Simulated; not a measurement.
## Run report: GdCo2B2, single-point calculation

GdCo2B2 (I4/mmm, 5 atoms in the cell), computed with DFT PBEsol, scalar-relativistic, plane waves, PAW, spin-polarised.

The structure was built on a prototype by a generator; it need not be a known phase. Figures and captions count atoms from 1; the log counts them from 0 in places.

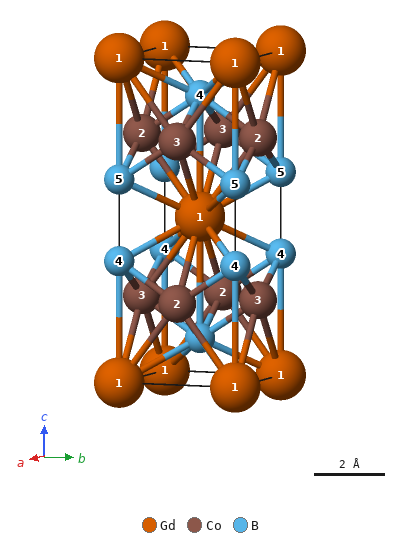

**Figure 1.** The structure as given in the input (ball-and-stick view of the cell 2 times as large as that of the calculation, set on its symmetry axes, seen slightly off an axis; atoms are numbered from 1 in the order of the input). An atom can appear more than once, as a periodic image.

Key numbers

```json
{"quantity": "outcome", "value": "converged"}
{"quantity": "space group (tolerance 0.01 Å)", "value": "I4/mmm (139)"}
{"quantity": "electrons treated", "value": "58"}
{"quantity": "free energy", "value": "−19721.5815 eV"}
{"quantity": "Fermi energy", "value": "15.025 eV"}
{"quantity": "gap on the k-point mesh", "value": "none (metallic)"}
{"quantity": "net moment of the cell", "value": "7.02 μB"}
{"quantity": "integrated absolute moment", "value": "7.17 μB"}
{"quantity": "pressure", "value": "−17.48 GPa"}
{"quantity": "largest force (length of the vector)", "value": "1.632 eV/Å"}
{"quantity": "hardware", "value": "8 threads of Intel Xeon (Sapphire Rapids), 32 GiB of memory available, shared host"}
{"quantity": "wall time", "value": "3.7 s (CPU time 23 s)"}
{"quantity": "peak memory", "value": "0.69 GiB"}
```

The electronic state found may not be the lowest one. The cell is under a tension of 17.5 GPa at this level, so it is not at its equilibrium volume.

The input
```yaml
crystal:
  lattice:
    - [-1.80404525, 1.80404525, 4.72445514]
    - [1.80404525, -1.80404525, 4.72445514]
    - [1.80404525, 1.80404525, -4.72445514]
  atoms:
    - { symbol: Gd, position: [0.0, 0.0, 0.0], spin: 7.0 }
    - { symbol: Co, position: [0.75, 0.25, 0.5], spin: 1.5 }
    - { symbol: Co, position: [0.25, 0.75, 0.5], spin: 1.5 }
    - { symbol: B, position: [0.374, 0.374, 0.0] }
    - { symbol: B, position: [0.626, 0.626, 0.0] }
basis:
  ecutwfc: 420
kpoints:
  mp_grid: { grid: [8, 8, 8] }
hamiltonian:
  xc: pbesol
scf:
  occupations: { method: gaussian, width: 0.1 }
  lower_state_search: "off"
output:
  forces: true
  stress: true
  eigenvalues: true
  populations: true
  hubbard: { sites: [{ species: Gd, l: f }] }
magnetization:
  spin_polarized: true
```

Launched with:
```bash
dft run input.yaml --threads 8 --pin off --max-ram 14336MiB --backend cpu --events-out ev --progress --plain --runs-dir out
```

Log
```
basis.fft_grid_basis auto: the FFT boxes are laid along the combinations [[1, 0, 1], [0, 1, 1], [0, 0, 1]] of the cell's own vectors, 3.608, 3.608 and 5.369 Å long. The dense box has 25×25×36 points. Along the cell's own vectors, as sized, it would have 36×36×36, 2.07 times as many. Of the 16 symmetry operations that the crystal satisfies within crystal.symmetry.tolerance (time reversal apart; of a slab, those that keep its plane) the dense box along the cell's own vectors carries 16, and the one as laid loses 12 of those. basis.fft_grid_basis: typed keeps the cell's own vectors: state it where this run's energies or levels are differenced outside the engine with another run's, or held beside a run that keeps those vectors.
Gd: projections on atomic orbitals take those of the free atom [Kr 4d10] 4f7 5s2 5p6 5d1 6s2, of charge +0.00 (hamiltonian.pseudopotentials.projection_atoms); the dataset's partial waves leave at most 2.5e-4 of an orbital's norm unspanned inside its sphere
Engine: dft, x86_64-unknown-linux-gnu
Pseudopotentials: kind: paw
Pseudopotential: Gd, paw, valence charge 18, recommended cutoff 420 eV (normal), Gd.paw
Pseudopotential: Co, paw, valence charge 17, recommended cutoff 420 eV (normal), Co.paw
Pseudopotential: B, paw, valence charge 3, recommended cutoff 420 eV (normal), B.paw
Functional definition: PBEsol
  exchange = pbesol_x
  correlation = pbesol_c
Crystal: 5 atoms, lattice volume = 61.504 Å³
Basis set: ecut = 420 eV, 1187 PW (Γ), FFT grids on a1+a3, a2+a3, a3, exchange–correlation on 50×50×72 points (8 copies of the dense FFT grid, shifted against one another)
Bands: 41, of which v1, the nominal top of the filled ones, is band 29 counted from 1 (28 counted from 0)
Symmetry: 16 space group operations
Space group: I4/mmm (ITA 139), of the structure as read, at distance tolerance 3.9e-5 Å
Magnetic group: BNS 139.531 (UNI 1191), of the structure as read, at distance tolerance 3.9e-5 Å
k-points: 59 of 512
Non-local potential: Gd, projectors of the file, l = 0: 3, l = 1: 2, l = 2: 2, l = 3: 3
Non-local potential: Co, projectors of the file, l = 0: 3, l = 1: 2, l = 2: 3, l = 3: 1
Non-local potential: B, projectors of the file, l = 0: 2, l = 1: 2, l = 2: 1
PAW form: soft (Blöchl's): semilocal exchange-correlation on the pseudo side does not see the compensation charge
PAW frozen core: Gd, regenerated for the run's functional, and the local potential with it (the file was generated under x = pbe(κ = 0.804, μ = 0.2195149727645171), c = pbe(β = 0.06672455060314922))
PAW frozen core: Co, regenerated for the run's functional, and the local potential with it (the file was generated under x = pbe(κ = 0.804, μ = 0.2195149727645171), c = pbe(β = 0.06672455060314922))
PAW frozen core: B, regenerated for the run's functional, and the local potential with it (the file was generated under x = pbe(κ = 0.804, μ = 0.2195149727645171), c = pbe(β = 0.06672455060314922))
PAW one-centre angular grid: Gd, 590 points (default); XC on 64 Gauss nodes
PAW one-centre angular grid: Co, 590 points (default); XC on 64 Gauss nodes
PAW one-centre angular grid: B, 110 points (default); XC on 64 Gauss nodes
Initial density: superposition of atomic densities (chi_scale 0.1, normalization cell, long waves kept (reshape's long-wave potential 0.00 eV rms))
Starting moments: Σ|m| = 10 μB on 3 of 5 sites
Initial wavefunctions: pseudopotential atomic-orbital guess
Functional: x = pbesol(κ = 0.804, μ = 0.12345679012345678), c = pbesol(β = 0.046)
SCF iter   1: F=—  HF=-19722.107341 eV  |F-HF|=—  |Δ(HF+E_count)|=         —  Δρ=2.50e-1 (↑2.50e-1 ↓2.10e-1)  dr2=6.97e1  dr2_m=1.19e1  M=8.859 μB ∫|m|=9.173 μB  β_m=0.30  ethr=3.10e-3  ⟨swp⟩=5.4  Hψ=18063  notcnv=0  defer=2
preconditioner: auto → Kerker (q_TF=auto, 2.702 Å⁻¹)  [metal: Δε(μ)=0.001 eV  Ē_g=8.461 eV  σ=0.100 eV  W_gap=0.01  n_scr=24 (ndim 8)  ℏωp=29.9 eV  f_vac=0.000  D(μ)=12.09/eV (n_scr^D=212)]
spin=Collinear: Kerker preconditioning applied to the charge; magnetization (m = ρ↑ − ρ↓) channel mixes plain (no charge-response kernel on spin).
SCF iter   2: F=—  HF=-19726.049515 eV  |F-HF|=—  |Δ(HF+E_count)|=    3.94e0  Δρ=3.27e-1 (↑2.63e-1 ↓3.27e-1)  dr2=1.92e2  dr2_m=5.69e0  M=5.238 μB ∫|m|=5.279 μB  β_m=0.30  ethr=3.10e-3  ⟨swp⟩=3.8  Hψ=13418  notcnv=0  defer=301
SCF iter   3: F=—  HF=-19721.997745 eV  |F-HF|=—  |Δ(HF+E_count)|=    4.05e0  Δρ=2.72e-1 (↑1.83e-1 ↓2.72e-1)  dr2=1.39e2  dr2_m=2.13e0  M=6.342 μB ∫|m|=6.545 μB  β_m=0.30  ethr=3.10e-3  ⟨swp⟩=3.7  Hψ=13169  notcnv=0  defer=369
SCF iter   4: F=—  HF=-19720.002150 eV  |F-HF|=—  |Δ(HF+E_count)|=    2.00e0  Δρ=2.14e-1 (↑1.64e-1 ↓2.14e-1)  dr2=2.75e0  dr2_m=1.99e1  M=7.798 μB ∫|m|=8.167 μB  β_m=0.30  ethr=3.10e-3  ⟨swp⟩=3.7  Hψ=10110  notcnv=0  defer=451
SCF iter   5: F=—  HF=-19720.701535 eV  |F-HF|=—  |Δ(HF+E_count)|=   6.99e-1  Δρ=1.53e-1 (↑1.21e-1 ↓1.53e-1)  dr2=9.80e-1  dr2_m=1.05e1  M=7.783 μB ∫|m|=8.137 μB  β_m=0.30  ethr=3.10e-3  ⟨swp⟩=2.3  Hψ=6879  notcnv=0  defer=395
SCF iter   6: F=—  HF=-19721.238281 eV  |F-HF|=—  |Δ(HF+E_count)|=   5.37e-1  Δρ=1.24e-1 (↑8.07e-2 ↓1.24e-1)  dr2=2.17e0  dr2_m=5.73e0  M=7.599 μB ∫|m|=7.924 μB  β_m=0.30  ethr=1.69e-3  ⟨swp⟩=2.2  Hψ=7081  notcnv=0  defer=395
SCF iter   7: F=—  HF=-19721.357754 eV  |F-HF|=—  |Δ(HF+E_count)|=   1.19e-1  Δρ=8.64e-2 (↑6.00e-2 ↓8.64e-2)  dr2=6.11e-1  dr2_m=3.01e0  M=7.590 μB ∫|m|=7.893 μB  β_m=0.30  ethr=1.69e-3  ⟨swp⟩=2.0  Hψ=6682  notcnv=0  defer=397
SCF iter   8: F=—  HF=-19721.452214 eV  |F-HF|=—  |Δ(HF+E_count)|=   9.45e-2  Δρ=6.42e-2 (↑4.35e-2 ↓6.42e-2)  dr2=3.60e-1  dr2_m=1.63e0  M=7.539 μB ∫|m|=7.818 μB  β_m=0.30  ethr=1.05e-3  ⟨swp⟩=1.7  Hψ=5046  notcnv=0  defer=401
Mixer restart at iter 8: flushing history
spin-set hold released at iteration 8 (site moments contracting): the magnetisation degrees of freedom join the quasi-Newton model from the next iteration; the mixer history was flushed
SCF iter   9: F=—  HF=-19721.473915 eV  |F-HF|=—  |Δ(HF+E_count)|=   2.17e-2  Δρ=4.07e-2 (↑4.04e-2 ↓4.07e-2)  dr2=1.16e-1  dr2_m=8.90e-1  M=7.518 μB ∫|m|=7.773 μB  β_m=0.65  ethr=6.21e-4  ⟨swp⟩=2.6  Hψ=7459  notcnv=0  defer=406
SCF iter  10: F=—  HF=-19722.365377 eV  |F-HF|=—  |Δ(HF+E_count)|=   8.91e-1  Δρ=8.67e-2 (↑5.25e-2 ↓8.67e-2)  dr2=9.28e0  dr2_m=1.74e-1  M=7.158 μB ∫|m|=7.361 μB  β_m=0.37  ethr=1.99e-4  ⟨swp⟩=3.5  Hψ=11280  notcnv=0  defer=406  recentre
SCF iter  11: F=—  HF=-19721.569270 eV  |F-HF|=—  |Δ(HF+E_count)|=   7.96e-1  Δρ=1.76e-2 (↑1.76e-2 ↓9.91e-3)  dr2=7.17e-2  dr2_m=9.16e-2  M=7.296 μB ∫|m|=7.488 μB  β_m=0.41  ethr=1.99e-4  ⟨swp⟩=3.0  Hψ=11065  notcnv=0  defer=429
SCF iter  12: F=—  HF=-19721.568421 eV  |F-HF|=—  |Δ(HF+E_count)|=   8.49e-4  Δρ=1.14e-2 (↑7.99e-3 ↓1.14e-2)  dr2=1.47e-2  dr2_m=5.19e-2  M=7.192 μB ∫|m|=7.353 μB  β_m=0.46  ethr=1.24e-4  ⟨swp⟩=2.0  Hψ=7785  notcnv=0  defer=415
SCF iter  13: F=—  HF=-19721.586019 eV  |F-HF|=—  |Δ(HF+E_count)|=   1.76e-2  Δρ=5.41e-3 (↑2.77e-3 ↓5.41e-3)  dr2=2.43e-2  dr2_m=5.51e-3  M=6.948 μB ∫|m|=7.216 μB  β_m=0.55  ethr=2.53e-5  ⟨swp⟩=2.1  Hψ=8408  notcnv=0  defer=415
SCF iter  14: F=—  HF=-19721.582236 eV  |F-HF|=—  |Δ(HF+E_count)|=   3.78e-3  Δρ=2.25e-3 (↑1.46e-3 ↓2.25e-3)  dr2=1.03e-2  dr2_m=2.94e-4  M=6.998 μB ∫|m|=7.168 μB  β_m=0.63  ethr=2.53e-5  ⟨swp⟩=2.1  Hψ=7796  notcnv=0  defer=411
SCF iter  15: F=—  HF=-19721.581565 eV  |F-HF|=—  |Δ(HF+E_count)|=   6.70e-4  Δρ=8.34e-4 (↑5.12e-4 ↓8.34e-4)  dr2=1.21e-3  dr2_m=5.38e-5  M=7.008 μB ∫|m|=7.169 μB  β_m=0.61  ethr=1.78e-5  ⟨swp⟩=1.0  Hψ=4433  notcnv=0  defer=411
SCF iter  16: F=—  HF=-19721.581523 eV  |F-HF|=—  |Δ(HF+E_count)|=   4.26e-5  Δρ=2.46e-4 (↑2.46e-4 ↓2.43e-4)  dr2=7.74e-5  dr2_m=6.08e-6  M=7.014 μB ∫|m|=7.167 μB  β_m=0.81  ethr=2.09e-6  ⟨swp⟩=1.6  Hψ=4732  notcnv=0  defer=411
SCF iter  17: F=—  HF=-19721.581541 eV  |F-HF|=—  |Δ(HF+E_count)|=   1.79e-5  Δρ=1.87e-4 (↑4.95e-5 ↓1.87e-4)  dr2=1.95e-5  dr2_m=4.86e-6  M=7.017 μB ∫|m|=7.166 μB  β_m=0.79  ethr=1.34e-7  ⟨swp⟩=2.2  Hψ=6491  notcnv=0  defer=411
SCF iter  18: F=—  HF=-19721.581542 eV  |F-HF|=—  |Δ(HF+E_count)|=   1.47e-6  Δρ=1.09e-4 (↑1.09e-4 ↓1.07e-4)  dr2=2.59e-5  dr2_m=3.26e-8  M=7.015 μB ∫|m|=7.169 μB  β_m=0.66  ethr=3.36e-8  ⟨swp⟩=2.2  Hψ=6914  notcnv=0  defer=411
SCF iter  19: F=—  HF=-19721.581541 eV  |F-HF|=—  |Δ(HF+E_count)|=   1.12e-6  Δρ=6.74e-5 (↑6.74e-5 ↓6.42e-5)  dr2=9.32e-6  dr2_m=1.08e-8  M=7.015 μB ∫|m|=7.169 μB  β_m=0.81  ethr=3.36e-8  ⟨swp⟩=1.0  Hψ=4405  notcnv=0  defer=411
SCF iter  20: F=—  HF=-19721.581540 eV  |F-HF|=—  |Δ(HF+E_count)|=   5.77e-7  Δρ=1.04e-5 (↑8.73e-6 ↓1.04e-5)  dr2=2.82e-7  dr2_m=7.91e-10  M=7.015 μB ∫|m|=7.169 μB  β_m=0.68  ethr=1.61e-8  ⟨swp⟩=1.2  Hψ=4465  notcnv=0  defer=411
SCF iter  21: F=-19721.581540 eV  HF=-19721.581540 eV  |F-HF|=5.37e-9  |Δ(HF+E_count)|=   4.56e-8  Δρ=2.39e-6 (↑2.16e-6 ↓2.39e-6)  dr2=8.24e-9  dr2_m=4.29e-11  M=7.016 μB ∫|m|=7.169 μB  ethr=1.72e-10  ⟨swp⟩=9.7  Hψ=22557  notcnv=0
SCF 1 converged in 21 iterations: F = -19721.581540 eV  dr2 = 8.24e-9
  greatest PAW one-centre occupation: 1.000 electrons in one spin orbital (limit 2), on the Co atom at site 2 (counted from 0), in its partial waves of l = 0
```

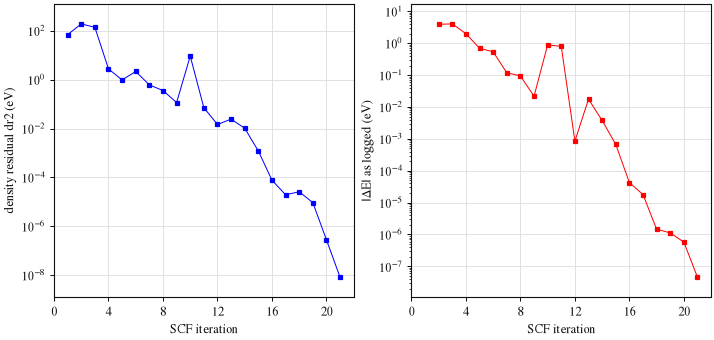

**Figure 2.** Convergence of the self-consistent field: density residual dr2 and size of the energy change against the SCF iteration. The residual falls unevenly and jumps up by a factor of two or more 3 times on the way down.

```
SCF converged after 21 iterations
Magnetization: 7.0155 μB (32.5078 up, 25.4922 down)
Absolute magnetization: 7.1695 μB (∫|ρ↑−ρ↓|, with the PAW one-centre terms)
Spin contamination: 0.0705 ħ² per cell (⟨S²⟩ above its minimum at these occupations)
Per-site moments (μB) at R_I (Å): [(6.926375725185656, 1.1613613567962686), (-0.029074559994344124, 0.887342809204512), (-0.029074559994344395, 0.887342809204512), (-0.006618923491589041, 0.887342809204512), (-0.00661892349158888, 0.8873428092045121)]
Free energy (F): -19721.581540 eV
Harris-Foulkes:  -19721.581540 eV  (|F-HF|=5.37e-9)
Internal energy: -19721.569964 eV  (E = F + TS)
E sigma→0 (E₀):  -19721.575752 eV
Entropy (-TS):   -0.011576 eV (-2.315 meV/atom)
Fermi energy:    15.024989 eV
--- Per-component energies (eV) ---
  E_band       = -507.714143
  E_kinetic    = 1404.154399
  E_local      = -8994.509726  (includes V_loc(G=0)·N_el)
  E_nonlocal   = 1219.394200
  E_hartree    = 3840.430670
  E_xc         = -611.547980
  E_vxc        = -738.296431  (∫ρ·V_xc dr)
  E_paw        = -9458.690339  (= ΣΔE_a)
  E_vpaw       = -1079.309572  (= ΣTr[D̂ρ^β])
  E_aug_tail   = 0.000091  (compensation charges beyond the density's cutoff)
  E_ewald      = -7121.868710
  E_core_change = 1.067431  (= ΣΔE_core)
  E_smearing   = -0.011576  (= −TS)
  E_closure    = -0.000000  (closes the sum)
  Σ components = -19721.581540   (vs F -19721.581540, Δ=0.00e0)
--- Forces (eV/Å), atoms counted from 1 ---
  atom   1  Gd     0.00000000     0.00000000     0.00000000
  atom   2  Co     0.00000000     0.00000000     0.00000000
  atom   3  Co     0.00000000     0.00000000     0.00000000
  atom   4  B      0.00000000    -0.00000000    -1.63249654
  atom   5  B     -0.00000000     0.00000000     1.63249654
  max |Σ_I F_I| component: 8.88e-16 eV/Å
--- Stress (GPa, compression-positive) ---
      -16.522607       0.000000       0.000000
        0.000000     -16.522607       0.000000
        0.000000       0.000000     -19.396469
  P = ⅓ Tr σ = -17.4806 GPa (-174.806 kbar)
--- Band table (eV; the first three rows and the last of 118) ---
  k-point 0 ↑: bands = ["-79.3742", "-79.3471", "-42.8631", "-42.8631", "-42.7400", "-42.7400", "-42.7383", "-42.7105", "-29.0552", "-6.5277", "-6.4029", "-6.4029", "5.2187", "9.2087", "9.8885", "11.2224", "11.2224", "11.2762", "11.3629", "11.3629", "11.4008", "11.4829", "12.3438", "12.3438", "12.3553", "13.2589", "13.7441", "13.7441", "14.2865", "14.3821", "14.7772", "14.7772", "14.8065", "14.9827", "15.6031", "18.6688", "18.6688", "19.7678", "20.4957", "22.0097", "22.4448"]
  k-point 1 ↑: bands = ["-79.3721", "-79.3491", "-42.8654", "-42.8435", "-42.7605", "-42.7383", "-42.7363", "-42.7125", "-29.0485", "-6.5129", "-6.4723", "-6.4580", "5.6158", "9.1870", "10.2381", "11.1527", "11.2619", "11.2657", "11.3691", "11.3697", "11.3766", "11.4787", "11.9313", "12.3955", "12.5830", "12.9717", "13.0294", "14.1628", "14.2050", "14.4590", "14.5383", "14.7798", "14.8678", "15.0155", "15.8929", "16.9847", "19.1063", "20.5103", "20.6859", "20.8720", "22.4476"]
  k-point 2 ↑: bands = ["-79.3673", "-79.3538", "-42.8710", "-42.8097", "-42.7959", "-42.7341", "-42.7313", "-42.7174", "-29.0322", "-6.6185", "-6.5886", "-6.4774", "6.5996", "9.1876", "10.4374", "11.1683", "11.2233", "11.3182", "11.3270", "11.3819", "11.4236", "11.4828", "11.7219", "11.8088", "12.6523", "12.8336", "12.9879", "13.8686", "14.0447", "14.2017", "14.4400", "14.4419", "14.9371", "15.3329", "16.0955", "16.0967", "20.1066", "20.4266", "20.5071", "21.0660", "21.6106"]
  k-point 58 ↓: bands = ["-79.4087", "-79.3816", "-42.8908", "-42.8908", "-42.7845", "-42.7678", "-42.7678", "-42.7567", "-26.0227", "-4.4491", "-4.1668", "-4.1668", "6.8639", "7.0655", "10.8033", "11.8814", "11.8814", "12.3527", "12.7492", "13.2310", "13.5636", "13.5636", "14.9612", "15.4442", "15.4442", "15.5765", "15.8621", "16.3447", "16.4946", "16.4946", "16.5022", "16.5847", "16.9342", "17.0217", "17.0217", "19.1915", "19.1915", "19.8478", "20.6193", "20.8097", "22.3037"]
--- Löwdin populations: 5 sites ---
  site symbol       q [e]    m [muB]
     0     Gd     17.6854     7.0781
     1     Co     16.3545    -0.0311
     2     Co     16.3545    -0.0311
     3      B      3.6676    -0.0008
     4      B      3.6676    -0.0008
  spilling = 0.004663 (of n_electrons = 58.000000)
--- Occupation matrices: 1 shell (Löwdin-built; ε = 2.00e-2, provisional) ---
  Gd0 f_4F: site group D4h (4/mmm)
  Gd0 f_4F up     Tr n = 6.9855  λ = 0.997 0.997 0.998 0.998 0.998 0.998 0.999  [7× z3 0.14 Eu(0.57)]
  Gd0 f_4F dn     Tr n = 0.1236  λ = 0.014 0.014 0.017 0.018 0.019 0.021 0.021  [7× z3 0.14 Eu(0.57)]
  Tr n, λ and their labels are of the run-group-symmetrised matrices; stabiliser: 16 of 32 elements of G0×{1,Θ} (closed), max defect 2.7e-15 at τ = 4.2e-3
```

File populations.tsv
```
# site	symbol	l	j	q_up	q_dn
# orbitals = lowdin
# n_electrons = 58.000000
# spilling = 0.004663
# projection_atom_Gd: [Kr 4d10] 4f7 5s2 5p6 5d1 6s2
0	Gd	0_5S	-	0.976966	0.980033
0	Gd	0_6S	-	0.232356	0.215774
0	Gd	1_5P	-	2.985827	2.975981
0	Gd	2_5D	-	1.201066	1.008247
0	Gd	3_4F	-	6.985518	0.123631
1	Co	0_3S	-	0.984108	0.983922
1	Co	0_4S	-	0.262348	0.263978
1	Co	1_3P	-	2.995401	2.995029
1	Co	2_3D	-	3.919836	3.949844
2	Co	0_3S	-	0.984108	0.983922
2	Co	0_4S	-	0.262348	0.263978
2	Co	1_3P	-	2.995401	2.995029
2	Co	2_3D	-	3.919836	3.949844
3	B	0_2S	-	0.545641	0.554018
3	B	1_2P	-	1.287778	1.280166
4	B	0_2S	-	0.545641	0.554018
4	B	1_2P	-	1.287778	1.280166
```

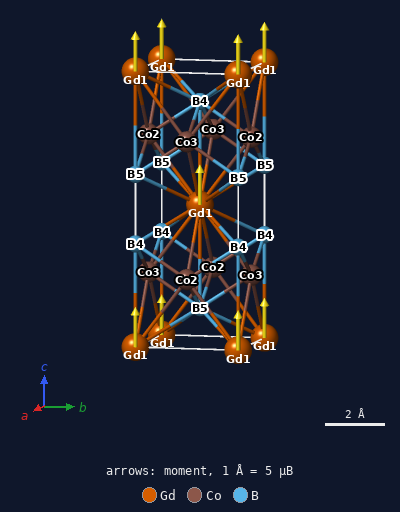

**Figure 3.** Magnetic moments of the sites as yellow arrows (ball-and-stick view of the cell 2 times as large as that of the calculation, set on its symmetry axes, seen slightly off an axis; atoms are numbered from 1 in the order of the input); small moments hardly show. The run is collinear, so the axis drawn is arbitrary. Site moments: Gd1 (6.93 μB). They are counted near the atoms and needn't add up to the moment of the cell.

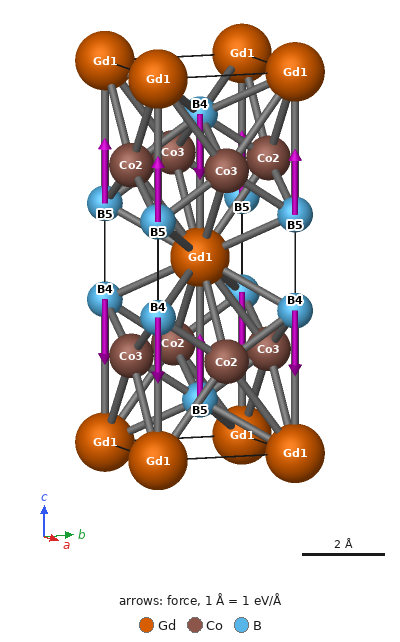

**Figure 4.** Forces on the atoms as pink arrows (ball-and-stick view of the cell 2 times as large as that of the calculation, set on its symmetry axes, seen slightly off an axis; atoms are numbered from 1 in the order of the input). The largest act on B4, B5 (1.63 eV/Å). The geometry is not a stationary point of this energy.
